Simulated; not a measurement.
**GeH3OF: molecular dynamics (part 1 of 4)**

The run: molecular dynamics of GeH3OF. Method and program: RKS PBE0/def2-SVP.

It belongs to a series of runs on one base structure; here: dynamics from the highest image of the converged band. Figures and captions count atoms from 1; the log counts them from 0 in places.

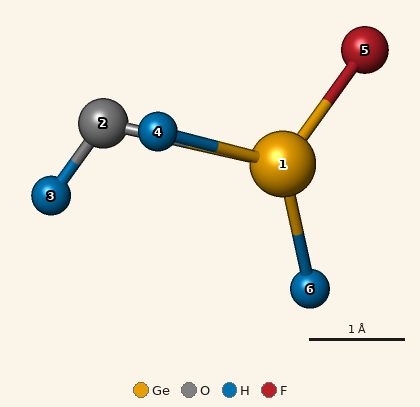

*The starting structure (ball-and-stick view, seen at a tilt; atoms are numbered from 1 in the order of the input). Sticks mark near contacts.*

**The input**
```yaml
crystal:
  periodic: [false, false, false]
  atoms:
    - { symbol: Ge, position_ang: [0.208146, -0.015015, -0.329807] }
    - { symbol: O, position_ang: [0.720773, 0.179512, 1.568595] }
    - { symbol: H, position_ang: [0.578859, -0.610166, 2.114666] }
    - { symbol: H, position_ang: [1.60772, -0.002993, 0.493074] }
    - { symbol: F, position_ang: [-0.740756, 1.419401, -0.619951] }
    - { symbol: H, position_ang: [-0.862841, -1.146038, -0.343377] }
basis:
  gaussian: { orbitals: def2-SVP }
hamiltonian:
  xc: pbe0
md:
  timestep: 0.5
  n_steps: 200
  ensemble: nve
  temperature: 100.0
  initial_velocities: maxwell_boltzmann
  seed: 4561
```

Launched with:
```bash
dft run input.yaml --threads 1 --pin off --max-ram 2048MiB --backend cpu --events-out ev --progress --plain --runs-dir out
```

**The program's output**
```
Engine: dft, aarch64-unknown-linux-gnu
Functional definition: PBE0
  parameter a = 0.25
  parameter kappa = 0.804
  parameter beta = 0.06672455060314922
  exchange = (1 - a)*pbe_x(kappa = kappa, mu = beta*pi^2/3) + a*exact_x
  correlation = pbe_c(beta = beta)
784 factors; integrals over basis functions are off by at most 3.6e-4 eV
mean field evaluation 1: about -61301.2252 eV, gradient 5.7e1 eV
mean field evaluation 2: about -61273.2249 eV, gradient 1.3e2 eV
mean field evaluation 4: about -61306.7014 eV, gradient 1.1e1 eV
mean field evaluation 8: about -61306.9038 eV, gradient 7.2e-2 eV
mean field -61306.90380535 eV, -2252.9871595346 hartree, gradient 3.9e-5 eV, S^2 0.000000; 0 other end points of the search recorded, 0 dependent functions left out
the calculation of the forces begins
reference -61306.90382676 eV, -2252.9871603215 hartree; 26, 26 occupied and 49, 49 virtual orbitals, 784 factors
md step     0: t =     0.00 fs  T =   100.0 K  F+E_penalty+E_count = -61306.90380535 eV  E_kin = 0.051704 eV  conserved = -61306.85210135 eV  (26 SCF iters)
these checks for a lower state are left out or cut short: starts, cluster_reference, orbital_swaps, neighbouring_geometries, increment
784 factors; integrals over basis functions are off by at most 3.6e-4 eV
mean field evaluation 16: about -61306.8946 eV, gradient 4.9e-1 eV
mean field -61306.90266837 eV, -2252.9871177513 hartree, gradient 9.4e-6 eV, S^2 0.000000; 0 other end points of the search recorded, 0 dependent functions left out
the calculation of the forces begins
reference -61306.90268974 eV, -2252.9871185369 hartree; 26, 26 occupied and 49, 49 virtual orbitals, 784 factors
md step     1: t =     0.50 fs  T =    97.8 K  F+E_penalty+E_count = -61306.90266837 eV  E_kin = 0.050592 eV  conserved = -61306.85207601 eV  (31 SCF iters)
[... from here on the SCF iterations and repeated set-up lines of each step are left out, up to the last step ...]
md step     2: t =     1.00 fs  T =    91.4 K  F+E_penalty+E_count = -61306.89924032 eV  E_kin = 0.047252 eV  conserved = -61306.85198828 eV  (24 SCF iters)
md step     3: t =     1.50 fs  T =    83.2 K  F+E_penalty+E_count = -61306.89490296 eV  E_kin = 0.043024 eV  conserved = -61306.85187921 eV  (24 SCF iters)
md step     4: t =     2.00 fs  T =    76.5 K  F+E_penalty+E_count = -61306.89134483 eV  E_kin = 0.039537 eV  conserved = -61306.85180746 eV  (25 SCF iters)
md step     5: t =     2.50 fs  T =    73.2 K  F+E_penalty+E_count = -61306.88967176 eV  E_kin = 0.037861 eV  conserved = -61306.85181111 eV  (24 SCF iters)
md step     6: t =     3.00 fs  T =    73.4 K  F+E_penalty+E_count = -61306.88983336 eV  E_kin = 0.037952 eV  conserved = -61306.85188129 eV  (24 SCF iters)
md step     7: t =     3.50 fs  T =    75.0 K  F+E_penalty+E_count = -61306.89075471 eV  E_kin = 0.038786 eV  conserved = -61306.85196916 eV  (24 SCF iters)
md step     8: t =     4.00 fs  T =    75.5 K  F+E_penalty+E_count = -61306.89106838 eV  E_kin = 0.039047 eV  conserved = -61306.85202169 eV  (24 SCF iters)
md step     9: t =     4.50 fs  T =    73.3 K  F+E_penalty+E_count = -61306.88993525 eV  E_kin = 0.037924 eV  conserved = -61306.85201156 eV  (31 SCF iters)
md step    10: t =     5.00 fs  T =    68.7 K  F+E_penalty+E_count = -61306.88747685 eV  E_kin = 0.035530 eV  conserved = -61306.85194718 eV  (25 SCF iters)
md step    11: t =     5.50 fs  T =    63.4 K  F+E_penalty+E_count = -61306.88466609 eV  E_kin = 0.032806 eV  conserved = -61306.85185997 eV  (25 SCF iters)
md step    12: t =     6.00 fs  T =    60.1 K  F+E_penalty+E_count = -61306.88284914 eV  E_kin = 0.031064 eV  conserved = -61306.85178553 eV  (25 SCF iters)
md step    13: t =     6.50 fs  T =    60.8 K  F+E_penalty+E_count = -61306.88318542 eV  E_kin = 0.031436 eV  conserved = -61306.85174985 eV  (25 SCF iters)
md step    14: t =     7.00 fs  T =    66.7 K  F+E_penalty+E_count = -61306.88623690 eV  E_kin = 0.034476 eV  conserved = -61306.85176067 eV  (26 SCF iters)
md step    15: t =     7.50 fs  T =    77.4 K  F+E_penalty+E_count = -61306.89183971 eV  E_kin = 0.040033 eV  conserved = -61306.85180635 eV  (26 SCF iters)
md step    16: t =     8.00 fs  T =    91.7 K  F+E_penalty+E_count = -61306.89929216 eV  E_kin = 0.047435 eV  conserved = -61306.85185763 eV  (31 SCF iters)
md step    17: t =     8.50 fs  T =   108.2 K  F+E_penalty+E_count = -61306.90782313 eV  E_kin = 0.055949 eV  conserved = -61306.85187451 eV  (32 SCF iters)
md step    18: t =     9.00 fs  T =   126.5 K  F+E_penalty+E_count = -61306.91721698 eV  E_kin = 0.065396 eV  conserved = -61306.85182120 eV  (30 SCF iters)
md step    19: t =     9.50 fs  T =   148.3 K  F+E_penalty+E_count = -61306.92836433 eV  E_kin = 0.076680 eV  conserved = -61306.85168405 eV  (26 SCF iters)
md step    20: t =    10.00 fs  T =   177.9 K  F+E_penalty+E_count = -61306.94345799 eV  E_kin = 0.091973 eV  conserved = -61306.85148475 eV  (31 SCF iters)
md step    21: t =    10.50 fs  T =   221.2 K  F+E_penalty+E_count = -61306.96564972 eV  E_kin = 0.114375 eV  conserved = -61306.85127431 eV  (30 SCF iters)
md step    22: t =    11.00 fs  T =   284.6 K  F+E_penalty+E_count = -61306.99827776 eV  E_kin = 0.147172 eV  conserved = -61306.85110538 eV  (30 SCF iters)
md step    23: t =    11.50 fs  T =   373.4 K  F+E_penalty+E_count = -61307.04408733 eV  E_kin = 0.193082 eV  conserved = -61306.85100568 eV  (31 SCF iters)
md step    24: t =    12.00 fs  T =   491.0 K  F+E_penalty+E_count = -61307.10485190 eV  E_kin = 0.253872 eV  conserved = -61306.85098012 eV  (30 SCF iters)
md step    25: t =    12.50 fs  T =   638.8 K  F+E_penalty+E_count = -61307.18134816 eV  E_kin = 0.330288 eV  conserved = -61306.85106020 eV  (30 SCF iters)
md step    26: t =    13.00 fs  T =   815.5 K  F+E_penalty+E_count = -61307.27299541 eV  E_kin = 0.421623 eV  conserved = -61306.85137217 eV  (29 SCF iters)
md step    27: t =    13.50 fs  T =  1013.5 K  F+E_penalty+E_count = -61307.37620649 eV  E_kin = 0.524036 eV  conserved = -61306.85217022 eV  (29 SCF iters)
md step    28: t =    14.00 fs  T =  1213.4 K  F+E_penalty+E_count = -61307.48108350 eV  E_kin = 0.627353 eV  conserved = -61306.85373024 eV  (29 SCF iters)
md step    29: t =    14.50 fs  T =  1377.7 K  F+E_penalty+E_count = -61307.56825795 eV  E_kin = 0.712338 eV  conserved = -61306.85591967 eV  (29 SCF iters)
md step    30: t =    15.00 fs  T =  1459.7 K  F+E_penalty+E_count = -61307.61217804 eV  E_kin = 0.754724 eV  conserved = -61306.85745405 eV  (29 SCF iters)
md step    31: t =    15.50 fs  T =  1439.7 K  F+E_penalty+E_count = -61307.60030852 eV  E_kin = 0.744382 eV  conserved = -61306.85592699 eV  (29 SCF iters)
md step    32: t =    16.00 fs  T =  1379.6 K  F+E_penalty+E_count = -61307.56418517 eV  E_kin = 0.713318 eV  conserved = -61306.85086745 eV  (29 SCF iters)
md step    33: t =    16.50 fs  T =  1414.7 K  F+E_penalty+E_count = -61307.57888169 eV  E_kin = 0.731453 eV  conserved = -61306.84742896 eV  (29 SCF iters)
md step    34: t =    17.00 fs  T =  1624.7 K  F+E_penalty+E_count = -61307.69081777 eV  E_kin = 0.840048 eV  conserved = -61306.85077004 eV  (28 SCF iters)
md step    35: t =    17.50 fs  T =  1925.4 K  F+E_penalty+E_count = -61307.85273314 eV  E_kin = 0.995517 eV  conserved = -61306.85721582 eV  (29 SCF iters)
md step    36: t =    18.00 fs  T =  2149.9 K  F+E_penalty+E_count = -61307.97190154 eV  E_kin = 1.111562 eV  conserved = -61306.86033998 eV  (29 SCF iters)
md step    37: t =    18.50 fs  T =  2202.3 K  F+E_penalty+E_count = -61307.99791737 eV  E_kin = 1.138679 eV  conserved = -61306.85923832 eV  (25 SCF iters)
md step    38: t =    19.00 fs  T =  2098.4 K  F+E_penalty+E_count = -61307.94134408 eV  E_kin = 1.084970 eV  conserved = -61306.85637381 eV  (29 SCF iters)
md step    39: t =    19.50 fs  T =  1911.5 K  F+E_penalty+E_count = -61307.84199608 eV  E_kin = 0.988307 eV  conserved = -61306.85368948 eV  (29 SCF iters)
md step    40: t =    20.00 fs  T =  1717.6 K  F+E_penalty+E_count = -61307.73988896 eV  E_kin = 0.888051 eV  conserved = -61306.85183833 eV  (29 SCF iters)
md step    41: t =    20.50 fs  T =  1572.6 K  F+E_penalty+E_count = -61307.66387444 eV  E_kin = 0.813107 eV  conserved = -61306.85076735 eV  (29 SCF iters)
md step    42: t =    21.00 fs  T =  1510.5 K  F+E_penalty+E_count = -61307.63125594 eV  E_kin = 0.781006 eV  conserved = -61306.85025033 eV  (30 SCF iters)
md step    43: t =    21.50 fs  T =  1548.2 K  F+E_penalty+E_count = -61307.65063315 eV  E_kin = 0.800496 eV  conserved = -61306.85013667 eV  (29 SCF iters)
md step    44: t =    22.00 fs  T =  1689.5 K  F+E_penalty+E_count = -61307.72396577 eV  E_kin = 0.873534 eV  conserved = -61306.85043210 eV  (29 SCF iters)
md step    45: t =    22.50 fs  T =  1924.7 K  F+E_penalty+E_count = -61307.84644458 eV  E_kin = 0.995140 eV  conserved = -61306.85130410 eV  (29 SCF iters)
md step    46: t =    23.00 fs  T =  2226.2 K  F+E_penalty+E_count = -61308.00405688 eV  E_kin = 1.151017 eV  conserved = -61306.85303938 eV  (29 SCF iters)
md step    47: t =    23.50 fs  T =  2541.1 K  F+E_penalty+E_count = -61308.16970425 eV  E_kin = 1.313838 eV  conserved = -61306.85586673 eV  (29 SCF iters)
md step    48: t =    24.00 fs  T =  2788.2 K  F+E_penalty+E_count = -61308.30100296 eV  E_kin = 1.441590 eV  conserved = -61306.85941338 eV  (28 SCF iters)
md step    49: t =    24.50 fs  T =  2875.0 K  F+E_penalty+E_count = -61308.34821166 eV  E_kin = 1.486510 eV  conserved = -61306.86170195 eV  (28 SCF iters)
md step    50: t =    25.00 fs  T =  2759.0 K  F+E_penalty+E_count = -61308.28554180 eV  E_kin = 1.426507 eV  conserved = -61306.85903463 eV  (28 SCF iters)
md step    51: t =    25.50 fs  T =  2534.9 K  F+E_penalty+E_count = -61308.16121520 eV  E_kin = 1.310628 eV  conserved = -61306.85058702 eV  (29 SCF iters)
md step    52: t =    26.00 fs  T =  2424.2 K  F+E_penalty+E_count = -61308.09816106 eV  E_kin = 1.253393 eV  conserved = -61306.84476839 eV  (29 SCF iters)
md step    53: t =    26.50 fs  T =  2564.4 K  F+E_penalty+E_count = -61308.17554967 eV  E_kin = 1.325910 eV  conserved = -61306.84963940 eV  (29 SCF iters)
md step    54: t =    27.00 fs  T =  2838.8 K  F+E_penalty+E_count = -61308.32620011 eV  E_kin = 1.467778 eV  conserved = -61306.85842261 eV  (29 SCF iters)
md step    55: t =    27.50 fs  T =  3019.5 K  F+E_penalty+E_count = -61308.42294764 eV  E_kin = 1.561218 eV  conserved = -61306.86172973 eV  (26 SCF iters)
md step    56: t =    28.00 fs  T =  2995.8 K  F+E_penalty+E_count = -61308.40849635 eV  E_kin = 1.548930 eV  conserved = -61306.85956656 eV  (29 SCF iters)
md step    57: t =    28.50 fs  T =  2805.4 K  F+E_penalty+E_count = -61308.30634991 eV  E_kin = 1.450519 eV  conserved = -61306.85583045 eV  (29 SCF iters)
md step    58: t =    29.00 fs  T =  2545.4 K  F+E_penalty+E_count = -61308.16893873 eV  E_kin = 1.316089 eV  conserved = -61306.85284949 eV  (29 SCF iters)
md step    59: t =    29.50 fs  T =  2302.1 K  F+E_penalty+E_count = -61308.04134476 eV  E_kin = 1.190257 eV  conserved = -61306.85108774 eV  (29 SCF iters)
md step    60: t =    30.00 fs  T =  2130.3 K  F+E_penalty+E_count = -61307.95170139 eV  E_kin = 1.101456 eV  conserved = -61306.85024543 eV  (29 SCF iters)
md step    61: t =    30.50 fs  T =  2058.2 K  F+E_penalty+E_count = -61307.91414705 eV  E_kin = 1.064165 eV  conserved = -61306.84998199 eV  (29 SCF iters)
md step    62: t =    31.00 fs  T =  2094.9 K  F+E_penalty+E_count = -61307.93333984 eV  E_kin = 1.083158 eV  conserved = -61306.85018174 eV  (29 SCF iters)
md step    63: t =    31.50 fs  T =  2234.1 K  F+E_penalty+E_count = -61308.00609044 eV  E_kin = 1.155116 eV  conserved = -61306.85097444 eV  (29 SCF iters)
md step    64: t =    32.00 fs  T =  2450.3 K  F+E_penalty+E_count = -61308.11953902 eV  E_kin = 1.266885 eV  conserved = -61306.85265408 eV  (28 SCF iters)
md step    65: t =    32.50 fs  T =  2691.8 K  F+E_penalty+E_count = -61308.24722717 eV  E_kin = 1.391769 eV  conserved = -61306.85545862 eV  (29 SCF iters)
md step    66: t =    33.00 fs  T =  2877.5 K  F+E_penalty+E_count = -61308.34679009 eV  E_kin = 1.487774 eV  conserved = -61306.85901590 eV  (28 SCF iters)
md step    67: t =    33.50 fs  T =  2913.7 K  F+E_penalty+E_count = -61308.36788642 eV  E_kin = 1.506499 eV  conserved = -61306.86138726 eV  (28 SCF iters)
md step    68: t =    34.00 fs  T =  2753.7 K  F+E_penalty+E_count = -61308.28286433 eV  E_kin = 1.423790 eV  conserved = -61306.85907453 eV  (28 SCF iters)
md step    69: t =    34.50 fs  T =  2481.1 K  F+E_penalty+E_count = -61308.13423158 eV  E_kin = 1.282817 eV  conserved = -61306.85141422 eV  (27 SCF iters)
md step    70: t =    35.00 fs  T =  2298.3 K  F+E_penalty+E_count = -61308.03438401 eV  E_kin = 1.188289 eV  conserved = -61306.84609541 eV  (28 SCF iters)
md step    71: t =    35.50 fs  T =  2334.8 K  F+E_penalty+E_count = -61308.05735172 eV  E_kin = 1.207190 eV  conserved = -61306.85016129 eV  (29 SCF iters)
md step    72: t =    36.00 fs  T =  2495.8 K  F+E_penalty+E_count = -61308.14800749 eV  E_kin = 1.290422 eV  conserved = -61306.85758508 eV  (28 SCF iters)
md step    73: t =    36.50 fs  T =  2587.9 K  F+E_penalty+E_count = -61308.19833124 eV  E_kin = 1.338023 eV  conserved = -61306.86030776 eV  (29 SCF iters)
md step    74: t =    37.00 fs  T =  2516.1 K  F+E_penalty+E_count = -61308.15941192 eV  E_kin = 1.300920 eV  conserved = -61306.85849223 eV  (26 SCF iters)
md step    75: t =    37.50 fs  T =  2309.2 K  F+E_penalty+E_count = -61308.04943588 eV  E_kin = 1.193933 eV  conserved = -61306.85550282 eV  (29 SCF iters)
md step    76: t =    38.00 fs  T =  2042.7 K  F+E_penalty+E_count = -61307.90931446 eV  E_kin = 1.056166 eV  conserved = -61306.85314800 eV  (29 SCF iters)
md step    77: t =    38.50 fs  T =  1784.5 K  F+E_penalty+E_count = -61307.77429154 eV  E_kin = 0.922659 eV  conserved = -61306.85163221 eV  (29 SCF iters)
md step    78: t =    39.00 fs  T =  1581.6 K  F+E_penalty+E_count = -61307.66841020 eV  E_kin = 0.817734 eV  conserved = -61306.85067623 eV  (29 SCF iters)
md step    79: t =    39.50 fs  T =  1464.6 K  F+E_penalty+E_count = -61307.60734175 eV  E_kin = 0.757239 eV  conserved = -61306.85010278 eV  (30 SCF iters)
md step    80: t =    40.00 fs  T =  1451.7 K  F+E_penalty+E_count = -61307.60054242 eV  E_kin = 0.750604 eV  conserved = -61306.84993850 eV  (30 SCF iters)
md step    81: t =    40.50 fs  T =  1547.8 K  F+E_penalty+E_count = -61307.65066468 eV  E_kin = 0.800298 eV  conserved = -61306.85036695 eV  (29 SCF iters)
md step    82: t =    41.00 fs  T =  1738.9 K  F+E_penalty+E_count = -61307.75076779 eV  E_kin = 0.899094 eV  conserved = -61306.85167375 eV  (29 SCF iters)
md step    83: t =    41.50 fs  T =  1984.7 K  F+E_penalty+E_count = -61307.88030647 eV  E_kin = 1.026167 eV  conserved = -61306.85413942 eV  (28 SCF iters)
md step    84: t =    42.00 fs  T =  2213.1 K  F+E_penalty+E_count = -61308.00195743 eV  E_kin = 1.144286 eV  conserved = -61306.85767117 eV  (28 SCF iters)
md step    85: t =    42.50 fs  T =  2329.3 K  F+E_penalty+E_count = -61308.06528321 eV  E_kin = 1.204324 eV  conserved = -61306.86095946 eV  (27 SCF iters)
md step    86: t =    43.00 fs  T =  2260.0 K  F+E_penalty+E_count = -61308.02924618 eV  E_kin = 1.168515 eV  conserved = -61306.86073077 eV  (28 SCF iters)
md step    87: t =    43.50 fs  T =  2041.6 K  F+E_penalty+E_count = -61307.90980468 eV  E_kin = 1.055615 eV  conserved = -61306.85419018 eV  (27 SCF iters)
md step    88: t =    44.00 fs  T =  1865.2 K  F+E_penalty+E_count = -61307.81050236 eV  E_kin = 0.964360 eV  conserved = -61306.84614240 eV  (29 SCF iters)
md step    89: t =    44.50 fs  T =  1931.8 K  F+E_penalty+E_count = -61307.84576736 eV  E_kin = 0.998793 eV  conserved = -61306.84697406 eV  (30 SCF iters)
md step    90: t =    45.00 fs  T =  2219.2 K  F+E_penalty+E_count = -61308.00298246 eV  E_kin = 1.147420 eV  conserved = -61306.85556237 eV  (30 SCF iters)
md step    91: t =    45.50 fs  T =  2506.3 K  F+E_penalty+E_count = -61308.15721377 eV  E_kin = 1.295859 eV  conserved = -61306.86135498 eV  (29 SCF iters)
md step    92: t =    46.00 fs  T =  2615.7 K  F+E_penalty+E_count = -61308.21338555 eV  E_kin = 1.352407 eV  conserved = -61306.86097873 eV  (29 SCF iters)
md step    93: t =    46.50 fs  T =  2527.1 K  F+E_penalty+E_count = -61308.16432954 eV  E_kin = 1.306617 eV  conserved = -61306.85771246 eV  (25 SCF iters)
md step    94: t =    47.00 fs  T =  2315.7 K  F+E_penalty+E_count = -61308.05179095 eV  E_kin = 1.197287 eV  conserved = -61306.85450415 eV  (30 SCF iters)
md step    95: t =    47.50 fs  T =  2069.9 K  F+E_penalty+E_count = -61307.92247749 eV  E_kin = 1.070201 eV  conserved = -61306.85227616 eV  (29 SCF iters)
md step    96: t =    48.00 fs  T =  1857.0 K  F+E_penalty+E_count = -61307.81108352 eV  E_kin = 0.960146 eV  conserved = -61306.85093740 eV  (29 SCF iters)
md step    97: t =    48.50 fs  T =  1719.8 K  F+E_penalty+E_count = -61307.73942315 eV  E_kin = 0.889183 eV  conserved = -61306.85024003 eV  (29 SCF iters)
md step    98: t =    49.00 fs  T =  1680.8 K  F+E_penalty+E_count = -61307.71914605 eV  E_kin = 0.869061 eV  conserved = -61306.85008494 eV  (29 SCF iters)
md step    99: t =    49.50 fs  T =  1745.2 K  F+E_penalty+E_count = -61307.75290082 eV  E_kin = 0.902345 eV  conserved = -61306.85055623 eV  (29 SCF iters)
md step   100: t =    50.00 fs  T =  1897.7 K  F+E_penalty+E_count = -61307.83305743 eV  E_kin = 0.981173 eV  conserved = -61306.85188412 eV  (29 SCF iters)
md step   101: t =    50.50 fs  T =  2097.1 K  F+E_penalty+E_count = -61307.93858859 eV  E_kin = 1.084265 eV  conserved = -61306.85432332 eV  (30 SCF iters)
md step   102: t =    51.00 fs  T =  2271.7 K  F+E_penalty+E_count = -61308.03231425 eV  E_kin = 1.174551 eV  conserved = -61306.85776372 eV  (30 SCF iters)
md step   103: t =    51.50 fs  T =  2328.5 K  F+E_penalty+E_count = -61308.06481168 eV  E_kin = 1.203931 eV  conserved = -61306.86088066 eV  (29 SCF iters)
md step   104: t =    52.00 fs  T =  2198.0 K  F+E_penalty+E_count = -61307.99696085 eV  E_kin = 1.136467 eV  conserved = -61306.86049432 eV  (29 SCF iters)
md step   105: t =    52.50 fs  T =  1917.9 K  F+E_penalty+E_count = -61307.84579691 eV  E_kin = 0.991606 eV  conserved = -61306.85419136 eV  (29 SCF iters)
md step   106: t =    53.00 fs  T =  1669.7 K  F+E_penalty+E_count = -61307.71019514 eV  E_kin = 0.863281 eV  conserved = -61306.84691408 eV  (29 SCF iters)
md step   107: t =    53.50 fs  T =  1636.8 K  F+E_penalty+E_count = -61307.69428402 eV  E_kin = 0.846313 eV  conserved = -61306.84797136 eV  (29 SCF iters)
```

Timing: the PBE0/def2-SVP dynamics run behind this (6 atoms in its input) needed 7.8 min of wall time on one thread of Arm Neoverse V1, with a peak memory of 0.16 GiB. The host was shared, and the program was a development build.
